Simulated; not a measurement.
# BeHg (hypothetical): electronic free energy of the static lattice less the lowest against volume, fitted and tested on a withheld row

System: BeHg (hypothetical), 1 Be and 1 Hg in the cell, space group Pm-3m. From the study “BeHg (hypothetical, Pm-3m): phonons against volume”.

Method: DFT PBEsol, scalar-relativistic, plane waves, PAW. Settings shared by all rows: cutoff 420 eV, 16×16×16 k-mesh, Methfessel-Paxton occupations, smearing width 0.15 eV. Imaginary modes appear at V/V0 = 0.97, 0.985, 1, 1.015, 1.03 and 1.05, so too few stable volumes remain for a free-energy fit. In a metal soft modes also hang on the k-mesh and the smearing, which were not converged here.

Each row is one run; the cell is scaled evenly and the fractional positions agree within 0.0002.

The table, with one value held back (times on 4 threads of Arm Neoverse V1, shared host):

```csv
volume (Å³/atom),electronic free energy of the static lattice less the lowest (meV/atom),time
14.25,3.381,1.1 s
14.47,0.054,1.2 s
14.911,0.000,2 s
15.131,?,1.7 s
15.425,9.469,1.6 s
```

Q: What electronic free energy of the static lattice less the lowest should the row at volume = 15.131 Å³/atom hold? Fit a suitable law to the other rows.

**Law.** Energy against volume follows the Birch–Murnaghan form, which is a polynomial in the Eulerian strain: second order (which fixes B′ at 4), a parabola in t = (V/14.911)^(−2/3) − 1. In symbols, E = c0 + c1 t + c2 t², with electronic free energy of the static lattice less the lowest in meV/atom.

**Fit.** Least squares on 4 rows gives c0 = -0.015346, c1 = -199.351 and c2 = 10088.4.

```csv
volume (Å³/atom),t,computed,fit,computed − fit
14.25,0.03069,3.381,3.3685,0.0125
14.47,0.020216,0.054,0.0776,-0.0236
14.911,0,0.000,-0.0153,0.0153
15.425,-0.02234,9.469,9.4732,-0.0042
```

The slope vanishes at t = 0.00988, so the minimum lies at V = 14.911 × (1 + t)^(−3/2) = 14.69 Å³/atom. There B = V d²E/dV² = (4/9)(1 + t)² (d²E/dt²) / V = 99.7 GPa.

**Prediction.** At volume = 15.131 Å³/atom, t = -0.0097168, so the law predicts 2.8742 meV/atom. The computed value is 2.913 meV/atom, 0.0388 above the prediction. The row lies between fitted rows, so this is an interpolation.

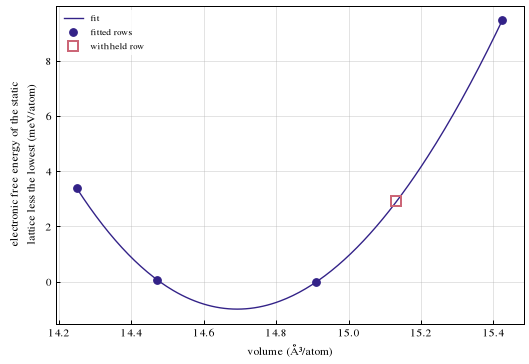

The rows, the fitted law and the withheld row.

[Logs are printed without paths, hosts, clocks, repeated set-up lines and the standing remarks that a program may print on its own settings, such as how far it seeks lower states.]

[Hosts, paths, dates, database ids (printed as entryN), source tags and the programs' standing remarks are cut or masked in the printed files.]

[A step with changed settings may run another functional than the one named; its input shows which.]
